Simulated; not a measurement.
**Run report: Rb3Ru, single-point calculation**

Rb3Ru (4 atoms in the cell), computed with DFT PBE, scalar-relativistic, plane waves, PAW, no spin polarisation.

The structure was built on a prototype by a generator; it need not be a known phase. It belongs to a series of runs on one base structure; here: TiAl3 (D0_22) type (I4/mmm, No. 139). Figures and captions count atoms from 1; the log counts them from 0 in places.

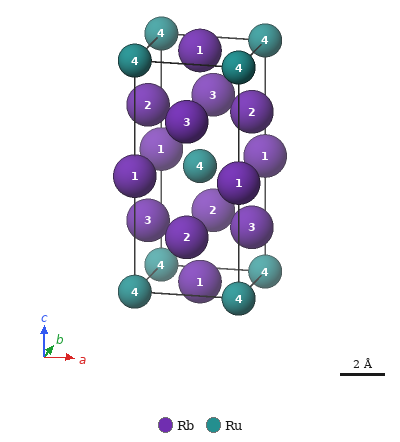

*The structure as given in the input (spheres-only view of the cell 2 times as large as that of the calculation, set on its symmetry axes, seen slightly off an axis; atoms are numbered from 1 in the order of the input).*

Input:
```yaml
crystal:
  lattice:
    - [-2.4823109413, 2.4823109413, 5.5449023624]
    - [2.4823109413, -2.4823109413, 5.5449023624]
    - [2.4823109413, 2.4823109413, -5.5449023624]
  atoms:
    - { symbol: Rb, position: [0.5, 0.5, 0.0] }
    - { symbol: Rb, position: [0.25, 0.75, 0.5] }
    - { symbol: Rb, position: [0.75, 0.25, 0.5] }
    - { symbol: Ru, position: [0.0, 0.0, 0.0] }
basis:
  ecutwfc: 420
kpoints:
  mp_grid: { grid: [6, 6, 6] }
hamiltonian:
  xc: pbe
scf:
  occupations: { method: gaussian, width: 0.1 }
  lower_state_search: "off"
output:
  forces: true
  stress: true
  eigenvalues: true
```

Hardware: 1 thread of Intel Xeon @ 2.50GHz (Skylake/Cascade Lake), 96 GiB of memory available, shared host.

Launch command:
```bash
dft run input.yaml --threads 1 --pin off --max-ram 2560MiB --backend cpu --events-out ev --progress --plain --runs-dir out
```

Output:
```
Engine: dft, x86_64-unknown-linux-gnu
Pseudopotentials: kind: paw
Pseudopotential: Rb, paw, valence charge 9, recommended cutoff 420 eV (normal), Rb.paw
Pseudopotential: Ru, paw, valence charge 16, recommended cutoff 420 eV (normal), Ru.paw
Functional definition: PBE
  parameter kappa = 0.804
  parameter beta = 0.06672455060314922
  exchange = pbe_x(kappa = kappa, mu = beta*pi^2/3)
  correlation = pbe_c(beta = beta)
Crystal: 4 atoms, lattice volume = 136.668 Å³
Basis set: ecut = 420 eV, 2623 PW (Γ), exchange–correlation on 90×90×90 points (8 copies of the dense FFT grid, shifted against one another)
Bands: 26, of which v1, the nominal top of the filled ones, is band 22 counted from 1 (21 counted from 0)
Symmetry: 16 space group operations
Space group: I4/mmm (ITA 139), of the structure as read, at distance tolerance 5.2e-5 Å
k-points: 30 of 216
Non-local potential: Rb, projectors of the file, l = 0: 3, l = 1: 2, l = 2: 2
Non-local potential: Ru, projectors of the file, l = 0: 3, l = 1: 2, l = 2: 2, l = 3: 1
PAW form: soft (Blöchl's): semilocal exchange-correlation on the pseudo side does not see the compensation charge
PAW one-centre angular grid: Rb, 110 points (default); XC on 64 Gauss nodes
PAW one-centre angular grid: Ru, 590 points (default); XC on 64 Gauss nodes
Initial density: superposition of atomic densities (neutral atoms: chi_scale 0, normalization atom), corrected by the library's trained network
Initial wavefunctions: pseudopotential atomic-orbital guess
Functional: x = pbe(κ = 0.804, μ = 0.2195149727645171), c = pbe(β = 0.06672455060314922)
SCF iter   1: F=—  HF=-15675.437944 eV  |F-HF|=—  |Δ(HF+E_count)|=         —  Δρ=1.14e-2  dr2=1.09e-1  ethr=1.77e-3  ⟨swp⟩=6.3  Hψ=3543  notcnv=0
preconditioner: auto → Kerker (q_TF=auto, 2.250 Å⁻¹)  [metal: Δε(μ)=0.009 eV  Ē_g=9.402 eV  σ=0.100 eV  W_gap=0.05  n_scr=30 (ndim 8)  ℏωp=17.1 eV  f_vac=0.000  D(μ)=10.13/eV (n_scr^D=106)]
SCF iter   2: F=—  HF=-15675.428044 eV  |F-HF|=—  |Δ(HF+E_count)|=   9.90e-3  Δρ=6.49e-3  dr2=2.13e-2  ethr=2.53e-4  ⟨swp⟩=1.2  Hψ=1026  notcnv=0
SCF iter   3: F=—  HF=-15675.426575 eV  |F-HF|=—  |Δ(HF+E_count)|=   1.47e-3  Δρ=2.26e-3  dr2=4.13e-3  ethr=4.95e-5  ⟨swp⟩=1.1  Hψ=784  notcnv=0
SCF iter   4: F=—  HF=-15675.426477 eV  |F-HF|=—  |Δ(HF+E_count)|=   9.76e-5  Δρ=6.02e-4  dr2=9.74e-4  ethr=9.60e-6  ⟨swp⟩=2.0  Hψ=879  notcnv=0
SCF iter   5: F=—  HF=-15675.426594 eV  |F-HF|=—  |Δ(HF+E_count)|=   1.17e-4  Δρ=2.17e-4  dr2=7.15e-5  ethr=2.26e-6  ⟨swp⟩=2.0  Hψ=868  notcnv=0
SCF iter   6: F=—  HF=-15675.426586 eV  |F-HF|=—  |Δ(HF+E_count)|=   8.17e-6  Δρ=5.37e-5  dr2=1.10e-5  ethr=1.66e-7  ⟨swp⟩=2.7  Hψ=1266  notcnv=0
SCF iter   7: F=—  HF=-15675.426588 eV  |F-HF|=—  |Δ(HF+E_count)|=   2.26e-6  Δρ=2.42e-5  dr2=1.45e-6  ethr=2.56e-8  ⟨swp⟩=2.3  Hψ=1047  notcnv=0
SCF iter   8: F=-15675.426588 eV  HF=-15675.426588 eV  |F-HF|=2.87e-8  |Δ(HF+E_count)|=   6.99e-8  Δρ=5.72e-6  dr2=8.92e-8  ethr=2.33e-10  ⟨swp⟩=4.0  Hψ=3488  notcnv=0
SCF 1 converged in 8 iterations: F = -15675.426588 eV  dr2 = 8.92e-8
  greatest PAW one-centre occupation: 1.000 electrons in one spin orbital (limit 2), on the Ru atom at site 3 (counted from 0), in its partial waves of l = 0
```

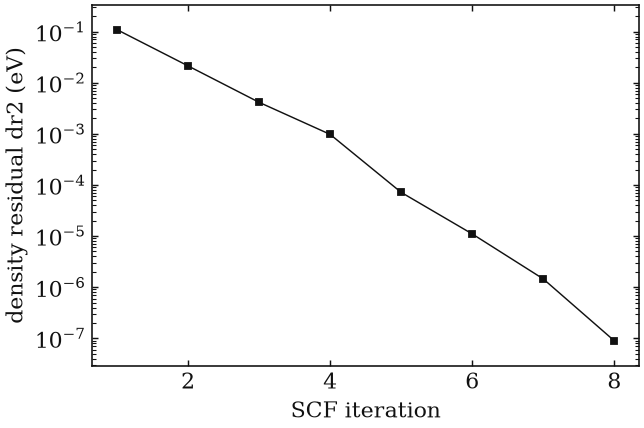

*Convergence of the self-consistent field: density residual dr2 against the SCF iteration.*

The residual falls at every step.

```
SCF converged after 8 iterations
Free energy (F): -15675.426588 eV
Harris-Foulkes:  -15675.426588 eV  (|F-HF|=2.87e-8)
Internal energy: -15675.370580 eV  (E = F + TS)
E sigma→0 (E₀):  -15675.398584 eV
Entropy (-TS):   -0.056008 eV (-14.002 meV/atom)
Fermi energy:    7.666773 eV
--- Per-component energies (eV) ---
  E_band       = -454.496003
  E_kinetic    = 1097.915806
  E_local      = -3897.392254  (includes V_loc(G=0)·N_el)
  E_nonlocal   = 869.841828
  E_hartree    = 1229.626186
  E_xc         = -580.575279
  E_vxc        = -647.555012  (∫ρ·V_xc dr)
  E_paw        = -11317.367052  (= ΣΔE_a)
  E_vpaw       = -336.568119  (= ΣTr[D̂ρ^β])
  E_aug_tail   = -0.000181  (compensation charges beyond the density's cutoff)
  E_ewald      = -3077.419634
  E_smearing   = -0.056008  (= −TS)
  E_closure    = -0.000000  (closes the sum)
  Σ components = -15675.426588   (vs F -15675.426588, Δ=0.00e0)
--- Forces (eV/Å), atoms counted from 1 ---
  atom   1  Rb    -0.00000000    -0.00000000     0.00000000
  atom   2  Rb     0.00000000    -0.00000000     0.00000000
  atom   3  Rb    -0.00000000    -0.00000000    -0.00000000
  atom   4  Ru     0.00000000    -0.00000000     0.00000000
  max |Σ_I F_I| component: 3.47e-17 eV/Å
--- Stress (GPa, compression-positive) ---
        3.738573      -0.000000      -0.000000
       -0.000000       3.738573       0.000000
       -0.000000       0.000000       0.683616
  P = ⅓ Tr σ = 2.7203 GPa (27.203 kbar)
--- Band table (eV; the first three rows and the last of 30) ---
  k-point 0: bands = ["-63.0656", "-33.1458", "-33.1458", "-33.0518", "-20.8683", "-20.6304", "-20.2211", "-5.4374", "-5.4374", "-5.3118", "-4.6247", "-4.5407", "-4.5407", "-4.2423", "-4.2122", "-4.2122", "4.9508", "6.9528", "7.1359", "7.3106", "7.6090", "7.6090", "8.3251", "9.1371", "10.3421", "10.3421"]
  k-point 1: bands = ["-63.0656", "-33.1458", "-33.1458", "-33.0519", "-20.8375", "-20.6584", "-20.2227", "-5.5532", "-5.1898", "-5.1824", "-4.8219", "-4.7647", "-4.4761", "-4.2843", "-4.2704", "-4.1542", "5.4694", "7.1717", "7.3058", "7.4762", "7.5037", "7.6249", "8.7649", "8.8897", "9.8384", "10.4571"]
  k-point 2: bands = ["-63.0656", "-33.1459", "-33.1459", "-33.0518", "-20.7739", "-20.7135", "-20.2272", "-5.7063", "-5.3866", "-4.9489", "-4.9420", "-4.6524", "-4.3970", "-4.3763", "-4.3357", "-4.0883", "6.5511", "7.2342", "7.2574", "7.5942", "7.6353", "7.6377", "8.2772", "9.5416", "10.1306", "10.4338"]
  k-point 29: bands = ["-63.0656", "-33.1458", "-33.1458", "-33.0519", "-20.8568", "-20.6307", "-20.2343", "-5.4820", "-5.4820", "-4.9691", "-4.6691", "-4.6020", "-4.4759", "-4.4759", "-4.2158", "-4.2158", "6.1887", "6.8495", "6.9678", "7.0135", "7.3228", "7.3228", "7.3799", "8.8574", "10.5464", "11.0206"]
```

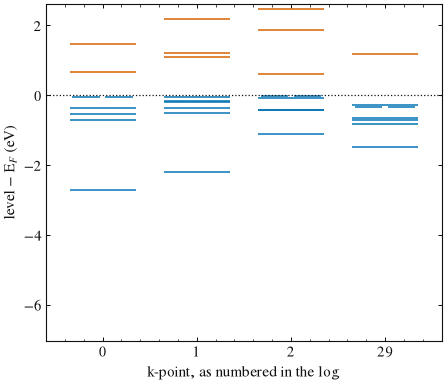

*Kohn–Sham levels near the Fermi level (dotted) at the few k-points that the log prints; levels within 0.02 eV of each other stand side by side.*

The system is metallic on the full mesh.

Summary:

| quantity | value |
| --- | --- |
| outcome | converged |
| space group (tolerance 0.01 Å) | I4/mmm (139) |
| electrons treated | 43 |
| free energy | −15675.4266 eV |
| Fermi energy | 7.667 eV |
| gap on the k-point mesh | none (metallic) |
| pressure | 2.72 GPa |
| largest force (length of the vector) | under 0.001 eV/Å |
| wall time | 6.2 s |
| peak memory | 0.49 GiB |
